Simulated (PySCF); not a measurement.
```
atom    x (Å)    y (Å)    z (Å)
   O   1.7452   0.9302   0.9268
   C   1.6499   0.3949  -0.1570
   O   2.7166   0.3043  -0.9830
   C   0.4310  -0.1972  -0.6931
  Si  -1.0575   1.0312  -0.5288
   C  -1.7945  -0.1303   0.8068
  Si  -0.3721  -1.3984   0.5969
   H   3.4889   0.7154  -0.5653
   H   0.6233  -0.6033  -1.6829
   H  -1.8135   1.0818  -1.7837
   H  -0.6860   2.3690  -0.0830
   H  -1.8291   0.3195   1.7955
   H  -2.7928  -0.5068   0.6008
   H   0.4451  -1.6470   1.7783
   H  -0.7588  -2.6552  -0.0503
```

Geometry: GFN2-xTB.

All numbers below come from B3LYP/def2-SVPD, SCF density, gas phase in PySCF 2.14.0.

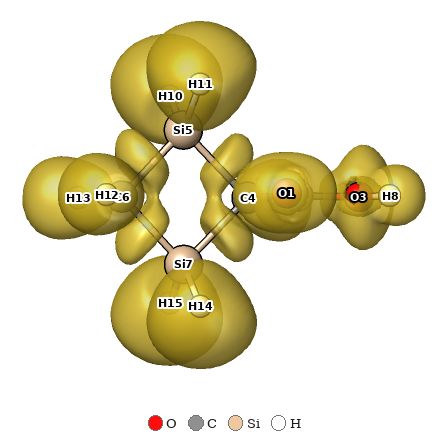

C$_{3}$H$_{8}$O$_{2}$Si$_{2}$ (SMILES O=C(O)C1[SiH2]C[SiH2]1). Isosurface of the electron localisation function at 0.75 (yellow), seen across its widest extent. Core shells and regions of very low density are left out.

Question: Identify the bonds, lone pairs and shells in this picture.

Answer: At this value the surface marks out one region between bonded C–C atoms (shared pairs), seven regions around hydrogen nuclei, two regions on C in which the atom's valence shell and bonds are merged, one region on O in which the atom's valence shell and bonds are merged and one joined region spread over several atoms (H, O), in which their bonds and any lone pairs are merged.

Values along some short contacts:
C–O (1.21 Å): the ELF peaks at about 0.85 between the atoms; a short, multiple covalent bond. C–C (1.46 Å): the ELF peaks at about 0.95 between the atoms; localised, covalent bonding.

The TDDFT B3LYP/def2-SVPD run behind this (15 atoms in its input) took 86 s of wall time on one thread of Arm Neoverse N1, with a peak memory of 0.86 GiB. The host was shared with other jobs, which can slow a run.
